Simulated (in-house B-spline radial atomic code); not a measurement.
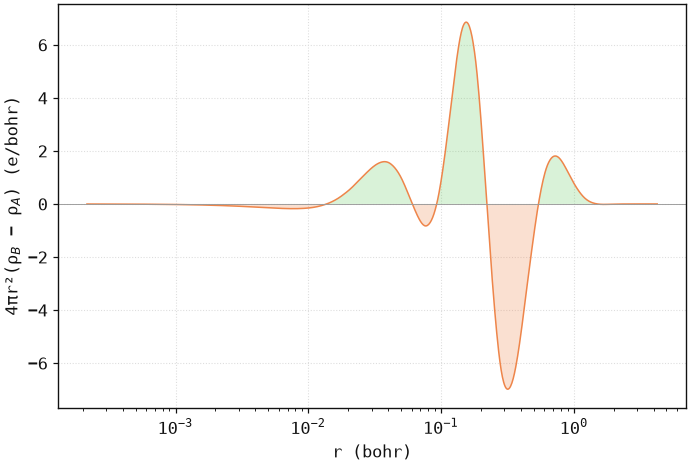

The Np¹⁵⁺ ion was computed in two configurations: [Ar] 3d10 4s2 4p4 4d10 4f14 5s2 5p6 5d10 6s2 (4p1/2: 1, 4p3/2: 3); [Ne] 3s2 3p5 3d10 4s2 4p6 4d10 4f14 5s2 5p6 5d9 6s2 (3p1/2: 2, 3p3/2: 3, 5d3/2: 4, 5d5/2: 5). Level of theory: Dirac-Hartree-Fock, average of configuration, Fermi nucleus, basis-set limit. Computed with an in-house B-spline radial code.

The plot shows the radial density of run B less that of run A; on the logarithmic r axis, areas aren't charges.

Question: Assign A and B and describe the change of the density.

Answer: A is [Ne] 3s2 3p5 3d10 4s2 4p6 4d10 4f14 5s2 5p6 5d9 6s2 (3p1/2: 2, 3p3/2: 3, 5d3/2: 4, 5d5/2: 5); B is [Ar] 3d10 4s2 4p4 4d10 4f14 5s2 5p6 5d10 6s2 (4p1/2: 1, 4p3/2: 3). B holds 1.3 electrons more than A where the difference is positive (most at r = 0.16 bohr) and 1.3 electrons fewer where it is negative (most at r = 0.32 bohr), with no net change. The energy of B less that of A is −2090 eV.

Time and hardware: two timed runs behind this needed 1.9 s of wall time each, on one thread (processor not recorded).
